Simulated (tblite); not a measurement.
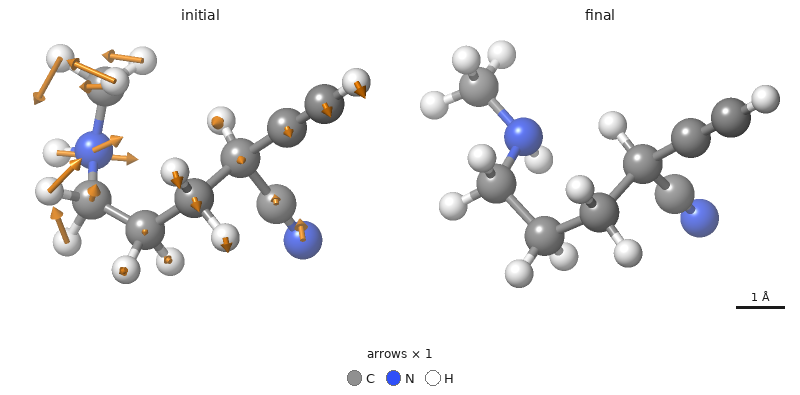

The structure of C8H12N2 before (left) and after (right) a relaxation, at one scale. The orange arrows give the displacements, at their true length.

Style: ball-and-stick. Shown at a tilt.

Computed with tblite 0.8.0, GFN2-xTB geometry optimisation, gas phase. 

Q: What changed between the two?

A: The atom that moves furthest after the best rigid fit is an H atom (1.73 Å). Largest moves by element: H 1.73 Å, N 0.77 Å, C 0.70 Å. Some distances before and after: C–H 1.187 → 1.105 Å, C–C 1.449 → 1.529 Å, C–H 1.172 → 1.096 Å, C–N 1.389 → 1.454 Å. Bond angles that change, for instance: C–C–N 127.4° → 111.8°, C–C–C 126.5° → 113.6°, H–C–H 96.3° → 107.4°. Among other motions, groups turn about C–N by about 50°. Over 171 geometry steps the energy falls by 150.0 kJ/mol. The run took 1.2 s on 1 thread of Arm Neoverse V2, on a shared host.
